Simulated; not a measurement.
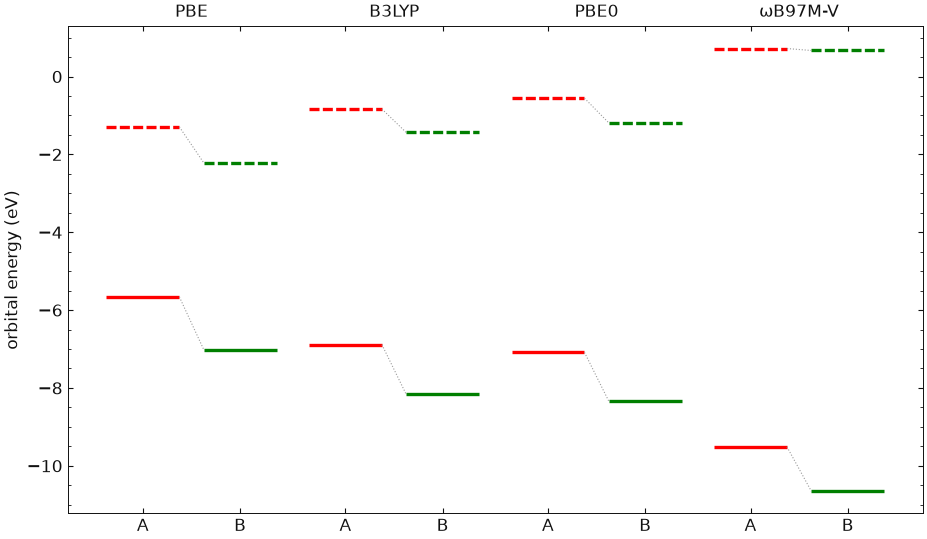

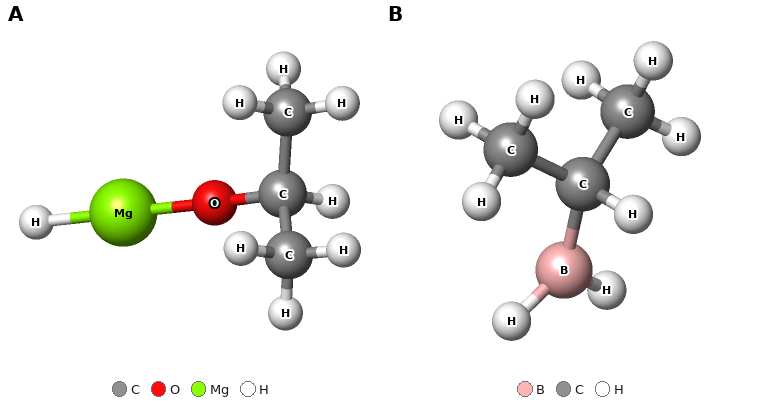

One change: A, C₃H₈MgO (SMILES CC(C)[O][MgH]), becomes B, C₃H₉B (SMILES BC(C)C). MgHO (bound through O) on C is replaced by BH₂. HOMO (solid) and LUMO (dashed) computed in def2-TZVPP at PBE0-D4/def2-TZVP geometries, both minima by their frequencies, gas phase. Empty levels above zero depend strongly on the basis.

What does the change do to HOMO and LUMO?

Answer. PBE: the HOMO falls by 1.35 eV, the LUMO falls by 0.92 eV, and the separation goes from 4.37 to 4.80 eV. B3LYP: the HOMO falls by 1.28 eV, the LUMO falls by 0.60 eV, and the separation goes from 6.05 to 6.73 eV. PBE0: the HOMO falls by 1.25 eV, the LUMO falls by 0.63 eV, and the separation goes from 6.53 to 7.15 eV. ωB97M-V: the HOMO falls by 1.14 eV, the LUMO falls by 0.05 eV, and the separation goes from 10.24 to 11.32 eV.

Do the functionals agree on the effect?

Answer. They agree on the direction for both levels; the HOMO shift lies between −1.35 and −1.14 eV and the LUMO shift between −0.92 and −0.05 eV, while the separations themselves differ by up to 6.5 eV between functionals.

Note: one conformer of each flexible molecule.
